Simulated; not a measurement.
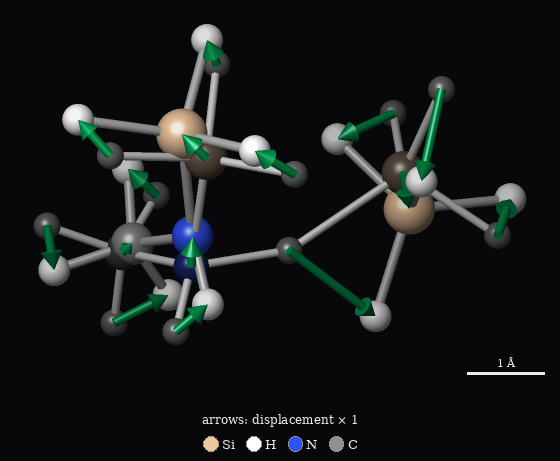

This is a relaxation of CH₁₁NSi₂ (started from a transition state, displaced along its imaginary mode). The starting structure is drawn faded, the final one solid; green arrows show the displacements, at their true length. The two geometries are superimposed by the best rigid fit.

The picture is a ball-and-stick view, seen from a free direction.

These are results of an electronic-structure code, RKS PBE0-D4/def2-TZVP, not measurements.

Input
```yaml
crystal:
  periodic: [false, false, false]
  atoms:
    - {symbol: Si, position_ang: [-1.244089, 0.657665, -0.661937]}
    - {symbol: Si, position_ang: [0.638447, -2.008435, -0.674192]}
    - {symbol: H, position_ang: [-1.110254, 0.282812, -2.095308]}
    - {symbol: H, position_ang: [-1.850680, -0.426153, 0.154441]}
    - {symbol: H, position_ang: [-2.006546, 1.895008, -0.502736]}
    - {symbol: H, position_ang: [0.793066, -0.159527, -0.378961]}
    - {symbol: N, position_ang: [0.365377, 1.087447, -0.004583]}
    - {symbol: C, position_ang: [0.441007, 1.187006, 1.454419]}
    - {symbol: H, position_ang: [0.528569, -2.846349, 0.568000]}
    - {symbol: H, position_ang: [-0.541784, -2.550557, -1.478450]}
    - {symbol: H, position_ang: [1.805326, -2.591880, -1.411215]}
    - {symbol: H, position_ang: [0.782806, 1.893510, -0.461870]}
    - {symbol: H, position_ang: [1.437320, 1.508306, 1.769738]}
    - {symbol: H, position_ang: [-0.302982, 1.882351, 1.854668]}
    - {symbol: H, position_ang: [0.264415, 0.188795, 1.867987]}
basis:
  gaussian: {orbitals: def2-TZVP}
hamiltonian: {xc: pbe0, dispersion: d4}
relax: {f_tol: 0.005, max_steps: 200}
```

Command:
```bash
dft run in.yaml --threads 8 --pin off --events-out ev --progress --plain --max-ram 19148MiB
```

Question: What did the optimiser do to the structure, and how much energy did it gain?

Answer: The largest move after the best rigid fit is that of H6, 1.65 Å. By element the largest moves are H 1.65 Å, Si 0.53 Å, N 0.42 Å, C 0.19 Å. Near-neighbour distances that change, for instance: H6–N7 1.370 → 2.978 Å, Si1–Si2 3.264 → 3.918 Å, Si2–H6 1.879 → 1.485 Å, Si1–N7 1.791 → 1.723 Å. Bond angles that change, for instance: H5–Si1–N7 103.0° → 114.6°, H9–Si2–H10 100.4° → 111.1°, Si1–N7–C8 115.4° → 122.0°. Among other motions, groups turn about Si1–N7 by about 20°. Over 47 accepted moves (49 points after the start) the energy falls by 151.8 kJ/mol. The largest force component goes from 1.5 to 0.0031 eV/Å. The line search rejected the trial steps at points 7, 22 of the run, counted from 0.

Timing: a run of the PBE0-D4/def2-TZVP calculation behind this (15 atoms in its input) took 95 s of wall time on 8 threads of Arm Neoverse V1. The host was shared, so the time is rough. The program was a development build.
